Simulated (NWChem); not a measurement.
# Energy and gradient calculation, with input and output: SiH3Br

- system: SiH3Br
- method: PBE0/def2-TZVP, RKS (NWChem 7.3.0)

The geometry comes from this level: PBE0-D4/def2-TZVP.

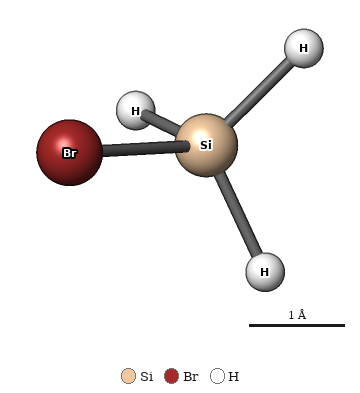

*The structure as given in the input (ball-and-stick view, seen at a tilt).*

Input file
```
start run
title "BrH3Si"
memory stack 880 mb heap 220 mb global 1100 mb
charge 0

geometry units angstrom noautosym nocenter noautoz
load format xyz run.xyz
end

basis spherical bse
Si library def2-TZVP
Br library def2-TZVP
H library def2-TZVP
end

dft
xc pbe0
grid fine
convergence energy 1e-08
iterations 100
mulliken
print low
end

task dft gradient
```

File run.xyz
```
5
BrH3Si
Si    -0.147420     0.056100    -0.043220
Br     1.853020    -0.705130     0.543250
H     -1.064550    -0.105170     1.107850
H     -0.625550    -0.731350    -1.202270
H     -0.015510     1.485560    -0.405610
```

Hardware: 1 thread of Intel Xeon @ 2.50GHz (Skylake/Cascade Lake), 12 GiB of memory available, shared host.

Launched with:
```bash
nwchem run.nw > run.out
```

What the program printed
```
Northwest Computational Chemistry Package (NWChem) 7.3.0
             --------------------------------------------------------

           Job information
           ---------------

    nwchem branch   = 7.3.0
    use scalapack   = T
    input           = run.nw
    prefix          = run.
    data base       = ./run.db
    status          = startup
    nproc           =        1

           Memory information
           ------------------

    heap     =     28835838 doubles =      220.0 Mbytes
    stack    =    115343355 doubles =      880.0 Mbytes
    global   =    144179200 doubles =     1100.0 Mbytes (distinct from heap & stack)
    total    =    288358393 doubles =     2200.0 Mbytes
    verify   = yes
    hardfail = no

           Directory information
           ---------------------

  0 permanent = .
  0 scratch   = .

                                NWChem Input Module
                                -------------------

                                      BrH3Si
                                      ------

 Scaling coordinates for geometry "geometry" by  1.889725989
 (inverse scale =  0.529177249)

                             Geometry "geometry" -> ""
                             -------------------------

 Output coordinates in angstroms (scale by  1.889725989 to convert to a.u.)

  No.       Tag          Charge          X              Y              Z
 ---- ---------------- ---------- -------------- -------------- --------------
    1 Si                  14.0000    -0.14742000     0.05610000    -0.04322000
    2 Br                  35.0000     1.85302000    -0.70513000     0.54325000
    3 H                    1.0000    -1.06455000    -0.10517000     1.10785000
    4 H                    1.0000    -0.62555000    -0.73135000    -1.20227000
    5 H                    1.0000    -0.01551000     1.48556000    -0.40561000

      Atomic Mass
      -----------

      Si                27.976930
      Br                79.916500
      H                  1.007825

 Effective nuclear repulsion energy (a.u.)     150.8302450605

            Nuclear Dipole moment (a.u.)
            ----------------------------
        X                 Y               Z
 ---------------- ---------------- ----------------
   115.4361985809   -43.9268884744    33.8424224281

            XYZ format geometry
            -------------------
     5
 geometry
 Si                   -0.14742000     0.05610000    -0.04322000
 Br                    1.85302000    -0.70513000     0.54325000
 H                    -1.06455000    -0.10517000     1.10785000
 H                    -0.62555000    -0.73135000    -1.20227000
 H                    -0.01551000     1.48556000    -0.40561000

 ==============================================================================
                                internuclear distances
 ------------------------------------------------------------------------------
       center one      |      center two      | atomic units |  angstroms
 ------------------------------------------------------------------------------
    2 Br               |   1 Si               |     4.19382  |     2.21927
    3 H                |   1 Si               |     2.79788  |     1.48057
    4 H                |   1 Si               |     2.79787  |     1.48057
    5 H                |   1 Si               |     2.79787  |     1.48057
 ------------------------------------------------------------------------------
                         number of included internuclear distances:          4
 ==============================================================================

 ==============================================================================
                                 internuclear angles
 ------------------------------------------------------------------------------
        center 1       |       center 2       |       center 3       |  degrees
 ------------------------------------------------------------------------------
    2 Br               |   1 Si               |   3 H                |   108.39
    2 Br               |   1 Si               |   4 H                |   108.39
    2 Br               |   1 Si               |   5 H                |   108.39
    3 H                |   1 Si               |   4 H                |   110.53
    3 H                |   1 Si               |   5 H                |   110.53
    4 H                |   1 Si               |   5 H                |   110.53
 ------------------------------------------------------------------------------
                            number of included internuclear angles:          6
 ==============================================================================

                      Basis "ao basis" -> "" (spherical)
                      -----
  [basis functions not shown]

 Summary of "ao basis" -> "" (spherical)
 ------------------------------------------------------------------------------
       Tag                 Description            Shells   Functions and Types
 ---------------- ------------------------------  ------  ---------------------
 Si                        def2-TZVP                13       37   5s5p2d1f
 Br                        def2-TZVP                16       48   6s5p4d1f
 H                         def2-TZVP                 4        6   3s1p

                                 NWChem DFT Module
                                 -----------------

                                      BrH3Si

  Caching 1-el integrals
   Time after variat. SCF:      3.1

     ---------------------------------------------
      Total Density - Mulliken Population Analysis
     ---------------------------------------------

    Atom       Charge   Shell Charges
 -----------   ------   -------------------------------------------------------
    1 Si  14    13.49   2.00  0.59  1.39  0.87  0.43  4.11  1.73  0.49  1.23  0.43  0.09  0.11  0.02
    2 Br  35    35.38   2.00  2.00  1.16  0.78  1.01  0.97  6.00  5.94  1.30  2.92  1.28  8.98  1.02 -0.01  0.03  0.00
    3 H    1     1.04   0.23  0.54  0.26  0.01
    4 H    1     1.04   0.23  0.54  0.26  0.01
    5 H    1     1.04   0.23  0.54  0.26  0.01
   Time prior to 1st pass:      3.1

           Memory utilization after 1st SCF pass:
           Heap Space remaining (MW):        0.00                  80
          Stack Space remaining (MW):      115.34           115342660

   convergence    iter        energy       DeltaE   RMS-Dens  Diis-err    time
 ---------------- ----- ----------------- --------- --------- ---------  ------
 d= 0,ls=0.0,diis     1  -2865.0402413992 -3.02D+03  4.87D-03  6.05D-01     8.8
 d= 0,ls=0.0,diis     2  -2865.0493825864 -9.14D-03  3.56D-03  1.83D-01    13.7
 d= 0,ls=0.0,diis     3  -2865.0655361417 -1.62D-02  1.23D-03  5.02D-02    19.5
 d= 0,ls=0.0,diis     4  -2865.0716398493 -6.10D-03  1.31D-04  1.36D-04    24.7
 d= 0,ls=0.0,diis     5  -2865.0716564259 -1.66D-05  2.99D-05  2.94D-05    31.5
  Resetting Diis
 d= 0,ls=0.0,diis     6  -2865.0716589638 -2.54D-06  3.67D-06  3.31D-07    37.9
 d= 0,ls=0.0,diis     7  -2865.0716589945 -3.07D-08  1.54D-06  3.29D-08    43.2
 d= 0,ls=0.0,diis     8  -2865.0716589952 -7.11D-10  8.24D-07  2.06D-08    48.8

         Total DFT energy =    -2865.071658995214
      One electron energy =    -4286.238704541388
           Coulomb energy =     1383.293936177699
    Exchange-Corr. energy =     -112.957135692058
 Nuclear repulsion energy =      150.830245060533

 Numeric. integr. density =       52.000000373243

     Total iterative time =     45.7s

     ---------------------------------------------
      Total Density - Mulliken Population Analysis
     ---------------------------------------------

    Atom       Charge   Shell Charges
 -----------   ------   -------------------------------------------------------
    1 Si  14    13.76   2.00  0.57  1.40  0.92  0.38  4.13  1.69  0.58  1.44  0.31  0.13  0.18  0.03
    2 Br  35    35.23   2.00  2.01  1.16  0.78  1.05  0.94  6.00  5.93  1.33  2.76  1.24  8.95  1.01  0.03  0.04  0.00
    3 H    1     1.00   0.24  0.54  0.21  0.01
    4 H    1     1.00   0.24  0.54  0.21  0.01
    5 H    1     1.00   0.24  0.54  0.21  0.01

     -------------------------------------------
      Total Density - Lowdin Population Analysis
     -------------------------------------------

    Atom       Charge   Shell Charges
 -----------   ------   -------------------------------------------------------
    1 Si  14    14.04   2.00  0.84  1.10  0.58  0.38  3.85  1.88  0.70  1.27  0.72  0.12  0.51  0.10
    2 Br  35    34.85   2.00  2.00  1.15  0.82  0.82  0.85  5.98  5.66  1.63  2.44  1.42  8.54  1.23  0.23  0.08  0.01
    3 H    1     1.04   0.24  0.48  0.29  0.03
    4 H    1     1.04   0.24  0.48  0.29  0.03
    5 H    1     1.04   0.24  0.48  0.29  0.03

                         DFT ENERGY GRADIENTS

    atom               coordinates                        gradient
                 x          y          z           x          y          z
   1 Si     -0.278583   0.106014  -0.081674    0.000055  -0.000021   0.000014
   2 Br      3.501700  -1.332502   1.026594   -0.000112   0.000043  -0.000033
   3 H      -2.011708  -0.198742   2.093533    0.000015  -0.000009   0.000016
   4 H      -1.182118  -1.382051  -2.271961    0.000019  -0.000014  -0.000001
   5 H      -0.029310   2.807301  -0.766492    0.000023   0.000002   0.000005

 Task  times  cpu:       70.3s     wall:       70.3s
 Total times  cpu:       70.3s     wall:       70.3s
```

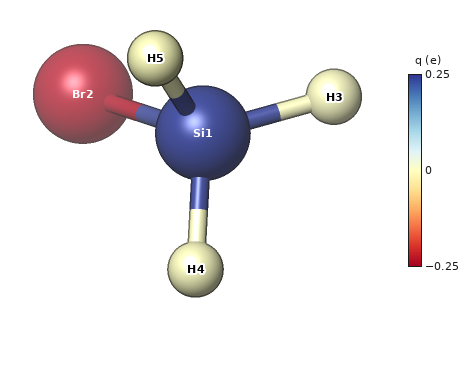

*Mulliken charges, as the colour of each atom (ball-and-stick view, seen at a tilt; atoms are numbered from 1 in the order of the input).*

By element: Si +0.24, Br −0.23 and H 0.00 e.

Summary

- outcome: converged
- total energy: −2865.071659 hartree
- largest force: 0.006 eV/Å
- wall time: 71 s
- peak memory: 0.14 GiB
